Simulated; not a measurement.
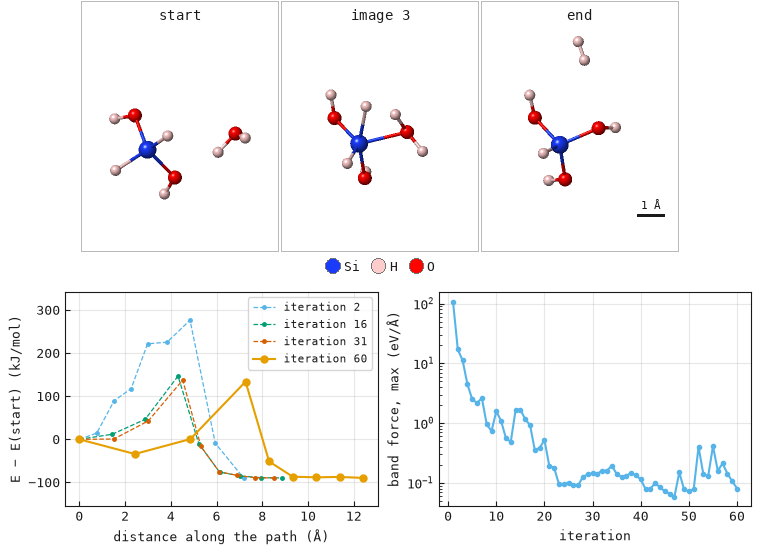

A search for the minimum-energy path of SiH₆O₃ by the nudged elastic band. Images are numbered from 0 (start) to 8 (end). The plot follows the band through its iterations. Style: ball-and-stick. Shown face on.

These are results of RKS PBE0-D4/6-31G*, not measurements. Set-up: 7 movable images; climbing image; force threshold 0.05 eV/Å; iteration limit 60; starting path through a guess of the saddle point.

**How did the profile develop, and is the result final?**

The result isn't final. The band hadn't converged when the run stopped after 60 iterations. The largest component of the band force went from 110 to 0.081 eV/Å. The barrier read from it is provisional, though the highest image hardly moved in the last two iterations. The first iteration put the highest image at 1904.4 kJ/mol. Relative to the start the highest point is image 3 at +133.8 kJ/mol and the end lies at −89.5 kJ/mol, but the profile dips to −34.0 kJ/mol at image 1 on the way, so there may be an intermediate minimum, or an end is no minimum.

The run took 20 min on 1 thread of Arm Neoverse V1, with other jobs on the host, peak memory 0.17 GiB.
